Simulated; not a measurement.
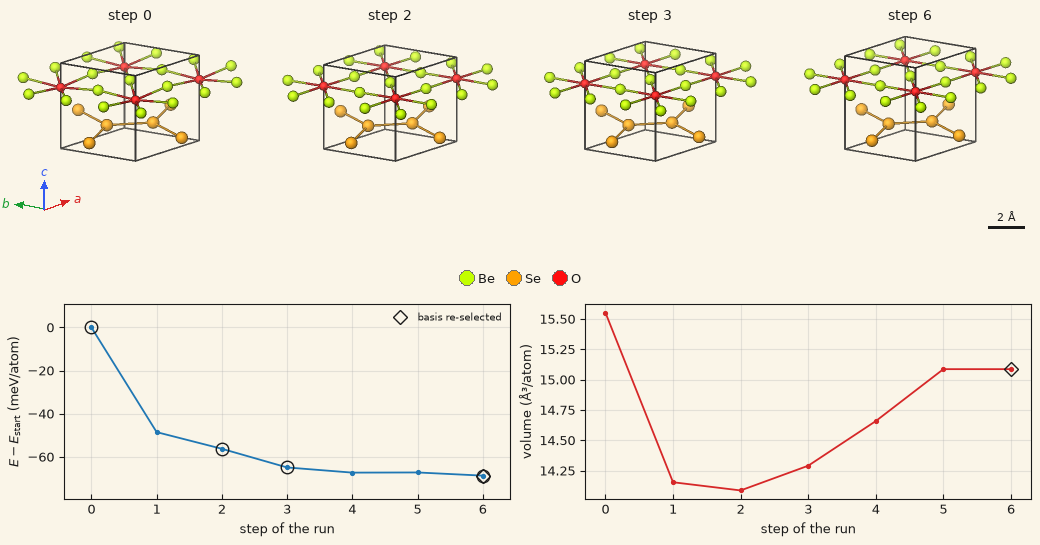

Frames of a relaxation of crystalline Be₃Se₂O (a generated structure, set up in P6mm) (coarse preliminary run), marked on the history of the run. Style: ball-and-stick. Shown: the cell of the calculation, from a free direction.

The calculation used an electronic-structure code, DFT PBE, scalar-relativistic, plane waves, PAW.

Input
```yaml
crystal:
  lattice:
    - [4.52968851, 0.0, 0.0]
    - [-2.26484425, 3.92282532, 0.0]
    - [0.0, 0.0, 5.25143699]
  atoms:
    - { symbol: Be, position: [0.5, 0.0, 0.75614868] }
    - { symbol: Be, position: [0.0, 0.5, 0.75614868] }
    - { symbol: Be, position: [0.5, 0.5, 0.75614868] }
    - { symbol: Se, position: [0.33333333, 0.66666667, 0.24232201] }
    - { symbol: Se, position: [0.66666667, 0.33333333, 0.24232201] }
    - { symbol: O, position: [0.0, 0.0, 0.71557071] }
basis:
  ecutwfc: 420
kpoints:
  mp_grid: { grid: [6, 6, 4] }
hamiltonian:
  xc: pbe
scf:
  occupations: { method: gaussian, width: 0.1 }
  lower_state_search: "off"
output:
  forces: true
  stress: true
  eigenvalues: true
relax:
  adjacent_minimum: "off"
  f_tol: 0.04
  max_steps: 70
  cell: { stress_tol: 0.4 }
```

Launched with:
```bash
dft run input.yaml --threads 1 --pin off --max-ram 2560MiB --backend cpu --events-out ev --progress --plain --runs-dir out
```

Q: What happens along the run?

A: The largest move relative to the cell is that of O6, 0.17 Å along +c. By element the largest moves are O 0.17 Å, Be 0.07 Å, Se 0.02 Å. The drawn cell changes as follows: a = b 4.530 → 4.267 Å (−5.8 %), c 5.251 → 5.740 Å (+9.3 %); the volume changes by −3.0 %. Among the contacts that change: Se4–Se5 2.615 → 2.464 Å, Be1–O6 2.275 → 2.134 Å. The space group, which depends on the tolerance, stays P6mm (No. 183). After 5 accepted moves (6 points after the start) the energy has fallen by 68.7 meV per atom. The largest force component goes from 0.68 to 0.024 eV/Å. The pressure goes from −6.60 to 0.21 GPa. The SCF was repeated once at an unchanged geometry on a basis and grid sized afresh for the cell, which shifted the energy by 1.5 meV per atom at most. Energy changes below include the shifts from bases selected anew. From step 0 to 2: O6 moves most (0.16 Å), volume −9.4 %, energy −56.3 meV per atom. From step 2 to 3: O6 moves most (0.03 Å), volume +1.4 %, energy −8.7 meV per atom. From step 3 to 6: O6 moves most (0.02 Å), volume +5.6 %, energy −3.8 meV per atom.

```
step  E − E(0), meV/atom  largest force component, eV/Å  pressure, GPa  volume, Å³/atom                      note
   0                0.00                         0.6775          -6.60           15.552                          
   1              -48.52                         0.1731          -1.01           14.155                          
   2              -56.25                         0.0572           0.26           14.087                          
   3              -64.90                         0.0818           1.54           14.291                          
   4              -67.30                         0.0011           0.29           14.659                          
   5              -67.22                         0.0237           0.11           15.087                          
   6              -68.69                         0.0238           0.21           15.087  same geometry, new basis
```

Cost: the PBE cell relaxation behind this (6 atoms in its input) needed 31 s on one thread of Intel Xeon at 2.7 GHz, with a peak memory of 0.38 GiB. The host was shared, and the program was a development build.
